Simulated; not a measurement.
# Liquid mixture of acetonitrile and H₂O at 300 K: density of states

Liquid mixture of acetonitrile and H₂O at 300 K. The cell, 204 atoms, is a snapshot of molecular dynamics with a classical force field. Computed with LDA (a plane-wave cutoff of 420 eV and the Γ point alone). The curves show what each element contributes.

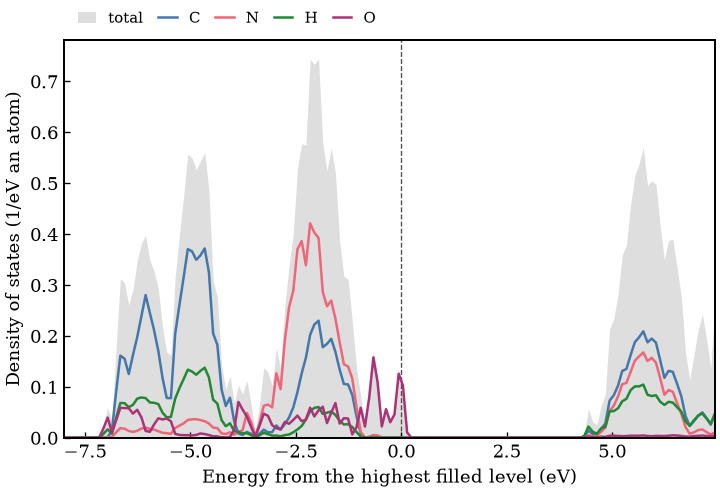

Filled and empty levels are 4.5 eV apart. Only the Γ point was run; other k-points may narrow this a little. The uppermost 1.5 eV of filled states are a mix of O p (45 %), N p (30 %) and C p (20 %). Above the gap the curves fall short of the total, since atomic orbitals describe the empty states only in part. LDA as a rule gives too small a gap. This cell is one sample of the disorder; single levels at the edges of the gap, and with them its width, differ from sample to sample.

The run (SCF and DOS, LDA, H107C58N29O10, 204 atoms, k-mesh 1×1×1, cutoff 420 eV) took 71 s on 4 threads of Arm Neoverse V2, shared host.
